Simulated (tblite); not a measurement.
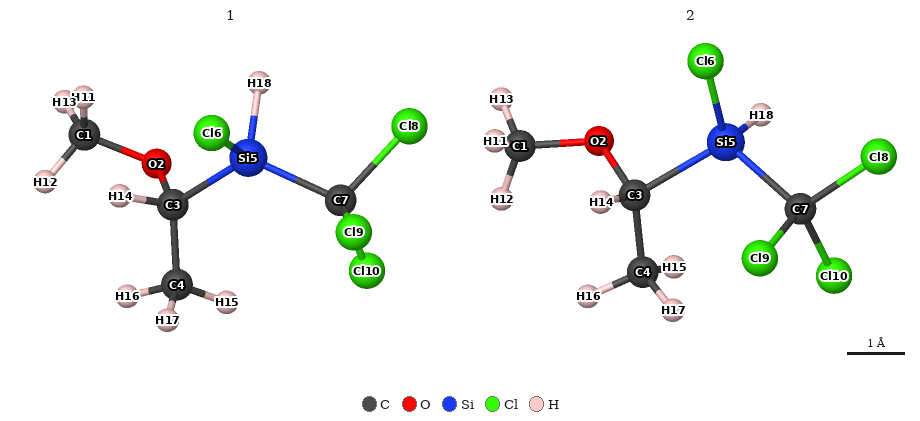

Two geometries of C$_{4}$H$_{8}$Cl$_{4}$OSi, drawn at one scale. One is the start of a relaxation, the other its converged end. A ball-and-stick model, seen at a tilt.

Method: GFN2-xTB geometry optimisation, gas phase (tblite 0.8.0). 

Which one is relaxed?

Structure 2 is the relaxed one. Cl6 moves most after the best rigid fit: 1.71 Å. Largest moves by element: Cl 1.71 Å, H 1.32 Å, O 0.70 Å, Si 0.54 Å, C 0.51 Å. Some distances before and after: Cl6–Cl9 3.079 → 3.732 Å, Si5–C7 1.811 → 1.957 Å, C3–Si5 1.791 → 1.913 Å, Si5–Cl6 2.108 → 1.993 Å. Among the angles between lasting bonds that change: C1–O2–C3 103.2° → 115.2°, C3–Si5–C7 121.8° → 111.0°, Cl6–Si5–H18 104.2° → 113.3°. Among other motions, groups turn about C3–Si5 by about 60°, Si5–C7 by about 50°, O2–C3 by about 40°. Over 154 geometry steps the energy falls by 123.2 kJ/mol.

Run time: the GFN2-xTB geometry optimisation behind this (18 atoms in its input) took 2 s of wall time on one thread of Arm Neoverse V2, with a peak memory of 0.18 GiB. The host was shared, so the time is rough.
